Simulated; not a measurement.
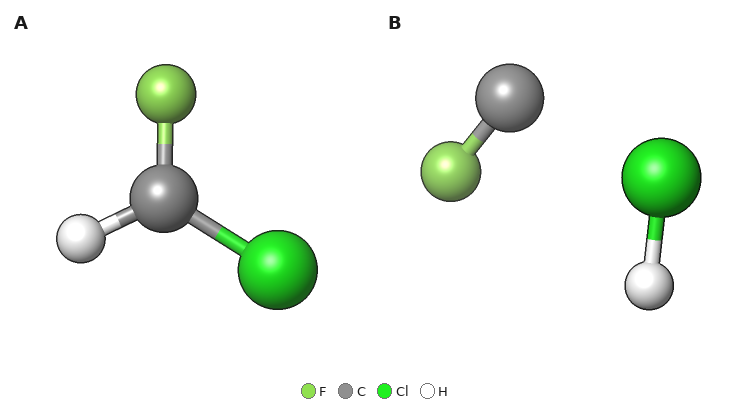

2 stationary structures of one formula. The species has charge +1 and is a spin singlet. Geometries: PBE-D4/def2-SVP. Electronic energies: PBE-D4/def2-SVP, without zero-point energy. No frequency run is at hand to confirm each as a minimum.

> Which is lowest in energy, and by how much?

A is lowest (Cs); B lies 2.458 eV above it (Cs).

Run times: of two timed runs behind this (inputs of 4 atoms), the shorter took 3.8 s of wall time and the longer 5 s, on 2 threads of Arm Neoverse V2. The hosts were shared, so the times are rough. The program was a development build.
